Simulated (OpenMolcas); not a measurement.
# Single-point calculation, with input and output: S2F2 (charge +1)

S2F2 (Difluorodisulfane), charge +1, multiplicity 2, computed with HF/STO-3G, UHF (OpenMolcas 26.06).

The geometry is that of the parent species in another charge or spin state. The geometry comes from this level: PBE0-D4/def2-TZVP.

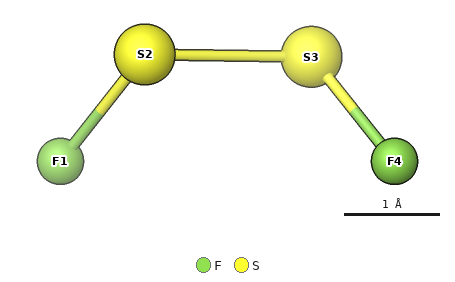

Figure 1. The structure (ball-and-stick view, seen at a tilt; atoms are numbered from 1 in the order of the input). Bond lengths as drawn: F–S 1.63 Å and S–S 1.89 Å.

## Input file
```
>>> EXPORT MOLCAS_PRINT=2

&GATEWAY
 BASLIB=$CurrDir
 COORD
 4
 angstrom
 F       -1.783750      -0.199930      -0.621590
 S       -0.467670       0.764150      -0.632370
 S        1.044990      -0.276390      -0.184720
 F        1.206410      -0.287820       1.438680
 BASIS=STO-3G
 GROUP=NoSym

&SEWARD

&SCF
 UHF
 CHARGE=1
 SPIN=2
 SCRAMBLE=0.25
 PRORBITALS=1 1
```

Run as:
```bash
export MOLCAS_MEM=1860
pymolcas step1.input > step1.log
```

## Output
```
--- Start Module: gateway ---

                                              &GATEWAY

                       available to each process: 1.9 GB of memory, 1 thread

 Basis Set     1 Label: F.STO-3G
 Basis set is read from library:.
 basistype.tbl is not found

 Basis Set     2 Label: S.STO-3G
 Basis set is read from library:.
 basistype.tbl is not found

 Basis Set     3 Label: F.STO-3G
 Basis set is read from library:.
 basistype.tbl is not found

++    Symmetry information:
      ---------------------

                    Character Table for C1

                             E
                    a        1  x, y, xy, Rz, z, xz, Ry, yz, Rx, I
--

++    Basis set information:
      ----------------------

      Basis set label: F.STO-3G.........

      Electronic valence basis set:
      ------------------
      Associated Effective Charge   9.000000 au
      Associated Actual Charge      9.000000 au
      Nuclear Model: Point charge

      Shell  nPrim  nBasis  Cartesian Spherical Contaminant
         s       6       2        X
         p       3       1        X

      Basis set label: S.STO-3G.........

      Electronic valence basis set:
      ------------------
      Associated Effective Charge  16.000000 au
      Associated Actual Charge     16.000000 au
      Nuclear Model: Point charge

      Shell  nPrim  nBasis  Cartesian Spherical Contaminant
         s       9       3        X
         p       6       2        X

      Basis set label: F.STO-3G.........

      Electronic valence basis set:
      ------------------
      Associated Effective Charge   9.000000 au
      Associated Actual Charge      9.000000 au
      Nuclear Model: Point charge

      Shell  nPrim  nBasis  Cartesian Spherical Contaminant
         s       6       2        X
         p       3       1        X
--

++    Molecular structure info:
      -------------------------

                    ************************************************
                    **** Cartesian Coordinates / bohr, angstrom ****
                    ************************************************

     Center  Label                x              y              z                     x              y              z
        1      F1              -3.370799      -0.377813      -1.174635             -1.783750      -0.199930      -0.621590
        2      S2              -0.883768       1.444034      -1.195006             -0.467670       0.764150      -0.632370
        3      S3               1.974745      -0.522301      -0.349070              1.044990      -0.276390      -0.184720
        4      F4               2.279784      -0.543901       2.718711              1.206410      -0.287820       1.438680

                    ***************************************
                    *    InterNuclear Distances / bohr    *
                    ***************************************

               1 F1            2 S2            3 S3            4 F4
    1 F1       0.000000
    2 S2       3.082996        0.000000
    3 S3       5.410848        3.571160        0.000000
    4 F4       6.864024        5.410835        3.082985        0.000000

                    *******************************************
                    *    InterNuclear Distances / angstrom    *
                    *******************************************

               1 F1            2 S2            3 S3            4 F4
    1 F1       0.000000
    2 S2       1.631451        0.000000
    3 S3       2.863297        1.889776        0.000000
    4 F4       3.632285        2.863291        1.631446        0.000000
--

            Nuclear Potential Energy            230.12831906 au

--- Stop Module: gateway /rc=_RC_ALL_IS_WELL_ ---

--- Start Module: seward ---

                                              &SEWARD

                       available to each process: 1.9 GB of memory, 1 thread

               SEWARD will generate:
                  Multipole Moment integrals up to order  2
                  Kinetic Energy integrals
                  Nuclear Attraction integrals (point charge)
                  One-Electron Hamiltonian integrals
                  Velocity integrals
                  Orbital angular momentum around (  0.1388   0.1173  -0.1965 )
                  Velocity quadrupole around (  0.1388   0.1173  -0.1965 )
                  Two-Electron Repulsion integrals

                   Integrals are discarded if absolute value <: 1.00E-14
                   Integral cutoff threshold is set to       <: 1.00E-16

            Nuclear Potential Energy            230.12831906 au

      Basis set specifications :
      Symmetry species         a
      Basis functions           28

--- Stop Module: seward /rc=_RC_ALL_IS_WELL_ ---

--- Start Module: scf ---

                                                &SCF

                       available to each process: 1.9 GB of memory, 1 thread

++    Input section:
      --------------

      Header of the integral files:

      Cartesian coordinates in angstrom:
      -----------------------------------------------------
      No.  Label        X            Y            Z
      -----------------------------------------------------
       1   F1        -1.78375000  -0.19993000  -0.62159000
       2   S2        -0.46767000   0.76415000  -0.63237000
       3   S3         1.04499000  -0.27639000  -0.18472000
       4   F4         1.20641000  -0.28782000   1.43868000
      -----------------------------------------------------
      Nuclear repulsion energy =  230.12831906
--

++    Orbital specifications:
      -----------------------

      Symmetry species               1
                                     a
      Frozen orbitals                0
      Start temperature = 0.500
      End temperature   = 0.010
      Temperature Factor= 0.460
      Deleted orbitals               0
      Total number of orbitals      28
      Number of basis functions     28
--

      Molecular charge                           1.000

++    Optimization specifications:
      ----------------------------

      SCF Algorithm: Conventional USCF
      D(i)-D(i-1) density differences are used
      Number of density matrices in core                 5
      Maximum number of NDDO SCF iterations            400
      Maximum number of HF SCF iterations              400
      Threshold for SCF energy change             1.00E-09
      Threshold for density matrix                1.00E-04
      Threshold for Fock matrix                   1.50E-04
      Threshold for linear dependence             1.00E-09
      Threshold at which DIIS is turned on        1.50E-01
      Maximum depth in the DIIS procedure                5
      Maximum depth in the BFGS Hessian update          30
      Threshold at which QNR/C2DIIS is turned on  7.50E-02
      Threshold for Norm(delta) (QNR/C2DIIS)      1.00E-03
      All orbitals punched on: UHFORB
--

      Input vectors read from INPORB
      Orbital file label: *Guess orbitals
      Start orbitals are scrambled in order to introduce symmetry breaking

++ Convergence information
                               UHF SCF        iterations: Energy and convergence statistics

Iter     Tot. SCF        One-elec.       Two-elec.     Energy      Max Dij or  Max Fij      DNorm      TNorm      AccCon     Time
         Energy          Energy          Energy        Change      Delta Norm                                                in Sec.
   1  -978.919931707 -1814.897104638   605.848853872   0.00E+00    9.89E-02*   7.11E+00*    1.15E+01   1.38E+02   None         0.
   2  -979.760867116 -1814.311739022   604.422552847  -8.41E-01*   3.70E-01*   4.23E-01*    4.18E+00   1.38E+02   EDIIS        0.
   3  -981.286755446 -1812.146891629   600.731817124  -1.53E+00*   2.62E-01*   1.21E-01*    4.71E+00   1.37E+02   EDIIS        0.
   4  -981.806335388 -1811.833823755   599.899169309  -5.20E-01*   2.56E-01*   1.82E-01*    2.34E+00   1.37E+02   EDIIS        0.
   5  -981.909417999 -1811.157616092   599.119879033  -1.03E-01*   2.93E-01*   1.80E-01*    1.64E+00   1.37E+02   EDIIS        0.
   6  -981.997780138 -1811.537470530   599.411371333  -8.84E-02*   2.70E-01*   1.70E-01*    1.81E+00   1.37E+02   EDIIS        0.
   7  -982.046484952 -1811.263187511   599.088383501  -4.87E-02*   1.10E-01*   7.18E-02*    1.04E+00   1.37E+02   EDIIS        0.
   8  -982.057210667 -1811.394791988   599.209262261  -1.07E-02*   1.08E-01*   3.39E-02*    4.70E-01   1.37E+02   EDIIS        0.
   9  -982.062197862 -1811.333587203   599.143070282  -4.99E-03*   4.74E-02*   1.36E-02*    2.58E-01   1.37E+02   EDIIS        0.

       Fermi aufbau procedure completed!
      nOcc(alpha)=   25
      nOcc(beta) =   24

  10  -982.065183533 -1811.371123970   599.177621379  -2.99E-03*   4.92E-02*   5.85E-03*    1.84E-01   1.37E+02   c2DIIS       0.
  11  -982.066012828 -1811.369790614   599.175458727  -8.29E-04*   8.13E-02*   1.27E-02*    1.62E-01   1.37E+02   QNRc2DIIS    0.
  12  -982.067628546 -1811.373375641   599.177428036  -1.62E-03*   3.59E-01*   9.04E-03*    1.29E-01   1.37E+02   QNRc2DIIS    0.
  13  -982.070011448 -1811.430741628   599.232411120  -2.38E-03*   8.95E-02*   6.30E-03*    5.76E-01   1.37E+02   QNRc2DIIS    0.
  14  -982.070507795 -1811.405534573   599.206707719  -4.96E-04*   2.00E-02*   2.28E-03*    1.49E-01   1.37E+02   QNRc2DIIS    0.
  15  -982.070622213 -1811.402948797   599.204007525  -1.14E-04*   2.14E-01*   2.22E-03*    3.41E-02   1.37E+02   QNRc2DIIS    0.
  16  -982.071297306 -1811.421106523   599.221490158  -6.75E-04*   2.61E-02*   1.46E-03*    3.55E-01   1.37E+02   QNRc2DIIS    0.
  17  -982.071325869 -1811.416265951   599.216621023  -2.86E-05*   4.95E-02*   7.76E-04*    4.28E-02   1.37E+02   QNRc2DIIS    0.
  18  -982.071366345 -1811.419585146   599.219899742  -4.05E-05*   1.12E-02*   5.62E-04*    8.42E-02   1.37E+02   QNRc2DIIS    0.
  19  -982.071374972 -1811.419190348   599.219496318  -8.63E-06*   1.65E-02*   4.85E-04*    1.83E-02   1.37E+02   QNRc2DIIS    0.
  20  -982.071382276 -1811.418689454   599.218988119  -7.30E-06*   4.38E-03*   1.47E-04     2.79E-02   1.37E+02   QNRc2DIIS    0.
  21  -982.071383279 -1811.418693125   599.218990787  -1.00E-06*   1.93E-03*   1.09E-04     7.19E-03   1.37E+02   QNRc2DIIS    0.
  22  -982.071383622 -1811.418428888   599.218726207  -3.43E-07*   1.62E-03*   6.14E-05     3.25E-03   1.37E+02   QNRc2DIIS    0.
  23  -982.071383765 -1811.418505082   599.218802258  -1.43E-07*   5.23E-04    3.81E-05     2.81E-03   1.37E+02   QNRc2DIIS    0.
  24  -982.071383792 -1811.418488984   599.218786133  -2.72E-08*   9.67E-04    2.93E-05     9.13E-04   1.37E+02   QNRc2DIIS    0.
  25  -982.071383836 -1811.418453644   599.218750748  -4.47E-08*   2.27E-04    1.42E-05     1.76E-03   1.37E+02   QNRc2DIIS    0.
  26  -982.071383841 -1811.418453434   599.218750535  -4.15E-09*   2.35E-04    9.26E-06     4.03E-04   1.37E+02   QNRc2DIIS    0.
  27  -982.071383843 -1811.418466482   599.218763579  -2.90E-09*   8.09E-05    3.71E-06     4.08E-04   1.37E+02   QNRc2DIIS    0.
  28  -982.071383844 -1811.418469832   599.218766929  -4.76E-10    1.51E-05    2.88E-06     1.41E-04   1.37E+02   QNRc2DIIS    0.

       Convergence after  28 Iterations
--

 *****************************************************************************************************************************
 *                                             SCF/KS-DFT Program, Final results                                             *
 *                                                       Final Results                                                       *
 *****************************************************************************************************************************

::    Total SCF energy                               -982.0713838439
      One-electron energy                           -1811.4184698321
      Two-electron energy                             599.2187669292
      Nuclear repulsion energy                        230.1283190590
      Kinetic energy (interpolated)                   968.9098438403
      Virial theorem                                    1.0135838645
      Total spin, S(S+1)                                0.8019981023
      Total spin, S                                     0.5256695873
      Max non-diagonal density matrix element           0.0000094096
      Max non-diagonal Fock matrix element              0.0000022791

      All orbitals with orbital energies smaller than  E(LUMO)+0.5 are printed

++    Molecular orbitals:
      -------------------

      Title: UHF orbitals (alpha)

      Molecular orbitals for symmetry species 1: a

          Orbital            1         2         3         4         5         6         7         8         9        10
          Energy          -91.3363  -91.1673  -26.3200  -26.2691   -9.2150   -9.0604   -6.8585   -6.8443   -6.8395   -6.6933
          Occ. No.          1.0000    1.0000    1.0000    1.0000    1.0000    1.0000    1.0000    1.0000    1.0000    1.0000

          Orbital           11        12        13        14        15        16        17        18        19        20
          Energy           -6.6858   -6.6854   -1.8298   -1.7949   -1.3754   -1.0854   -0.9028   -0.8805   -0.8537   -0.8135
          Occ. No.          1.0000    1.0000    1.0000    1.0000    1.0000    1.0000    1.0000    1.0000    1.0000    1.0000

          Orbital           21        22        23        24        25        26        27        28
          Energy           -0.8025   -0.7822   -0.7141   -0.6574   -0.5748    0.0031    0.0368    0.0918
          Occ. No.          1.0000    1.0000    1.0000    1.0000    1.0000    0.0000    0.0000    0.0000

--

      All orbitals with orbital energies smaller than  E(LUMO)+0.5 are printed

++    Molecular orbitals:
      -------------------

      Title: UHF orbitals (beta)

      Molecular orbitals for symmetry species 1: a

          Orbital            1         2         3         4         5         6         7         8         9        10
          Energy          -91.3268  -91.1688  -26.3200  -26.2628   -9.2013   -9.0625   -6.8358   -6.8308   -6.8131   -6.6978
          Occ. No.          1.0000    1.0000    1.0000    1.0000    1.0000    1.0000    1.0000    1.0000    1.0000    1.0000

          Orbital           11        12        13        14        15        16        17        18        19        20
          Energy           -6.6926   -6.6857   -1.8286   -1.7594   -1.3248   -1.0433   -0.8644   -0.8475   -0.8172   -0.8065
          Occ. No.          1.0000    1.0000    1.0000    1.0000    1.0000    1.0000    1.0000    1.0000    1.0000    1.0000

          Orbital           21        22        23        24        25        26        27        28
          Energy           -0.7893   -0.7263   -0.6564   -0.5775   -0.2287    0.0150    0.0596    0.1405
          Occ. No.          1.0000    1.0000    1.0000    1.0000    0.0000    0.0000    0.0000    0.0000

--

++    Molecular charges:
      ------------------

      Mulliken charges per centre and basis function type
      ---------------------------------------------------

                            F1                      S2                      S3                      F4
                     alpha        beta       alpha        beta       alpha        beta       alpha        beta
      1s           1.9932      1.9889      2.9468      2.9215      2.9380      2.9272      1.9876      1.9929
      2px          0.6731      0.7496      1.5266      1.4079      1.5768      1.6028      0.9817      0.9813
      2pz          0.9987      0.9375      1.9549      1.2547      1.3861      1.5698      0.6793      0.4431
      2py          0.8361      0.8639      1.7161      1.5636      1.8108      1.8010      0.9942      0.9944
      Total        4.5011      4.5400      8.1444      7.1476      7.7117      7.9008      4.6429      4.4116
      Total              9.0411                 15.2919                 15.6125                  9.0545

      Charge           -0.0411                  0.7081                  0.3875                 -0.0545

      Total electronic charge=   49.000000

      Total            charge=    1.000000
--

++    Molecular orbitals:
      -------------------

      Title: Natural orbitals

      Molecular orbitals for symmetry species 1: a

          Orbital            1         2         3         4         5         6         7         8         9        10
          Energy          -91.3315  -91.1681  -26.3200  -26.2659   -9.2079   -9.0614   -6.8358   -6.8396   -6.8353   -6.6946
          Occ. No.          2.0000    2.0000    2.0000    2.0000    2.0000    2.0000    2.0000    2.0000    2.0000    2.0000

          Orbital           11        12        13        14        15        16        17        18        19        20
          Energy           -6.6895   -6.6861   -1.8158   -1.7709   -1.0413   -0.9200   -0.8389   -0.8221   -0.8058   -0.7878
          Occ. No.          2.0000    2.0000    2.0000    2.0000    2.0000    2.0000    2.0000    2.0000    2.0000    2.0000

          Orbital           21        22        23        24        25        26        27        28
          Energy           -0.6367   -1.0775   -0.8911   -0.7773   -0.4712    0.0910    0.0152    0.0546
          Occ. No.          2.0000    1.9990    1.9935    1.9813    1.0000    0.0187    0.0065    0.0010

--

++    Molecular properties:
      ---------------------

      Charge (e):
                      =    1.0000
      Dipole Moment (debye):
      Origin of the operator (angstrom)=    0.0735    0.0621   -0.1040
                   X= -7.9891E-01               Y=  1.2870E+00               Z= -1.0277E+00           Total=  1.8305E+00
      Center of Charge (angstrom)
                     X=   -0.09285819               Y=    0.33001620               Z=   -0.31795579
      Quadrupole Moment (debye*angstrom):
      Origin of the operator (angstrom)=    0.0735    0.0621   -0.1040
                  XX= -2.5823E+01              XY= -1.5328E+00              XZ=  1.2629E+00              YY= -2.7771E+01
                  YZ= -4.6947E-01              ZZ= -2.6694E+01
      In traceless form (debye*angstrom)
                  XX=  1.4093E+00              XY= -2.2992E+00              XZ=  1.8944E+00              YY= -1.5126E+00
                  YZ= -7.0421E-01              ZZ=  1.0330E-01
--

--- Stop Module: scf /rc=_RC_ALL_IS_WELL_ ---

.##################.
.# Happy landing! #.
.##################.

    Timing: Wall=1.42 User=1.03 System=0.38
```

## Key numbers

```tsv
quantity	value
outcome	converged
total energy	−982.071384 hartree
basis functions	28
⟨S²⟩	0.802
hardware	1 thread of Intel Xeon (Granite Rapids), 64 GiB of memory available, shared host
wall time	1.6 s
peak memory	0.37 GiB
```
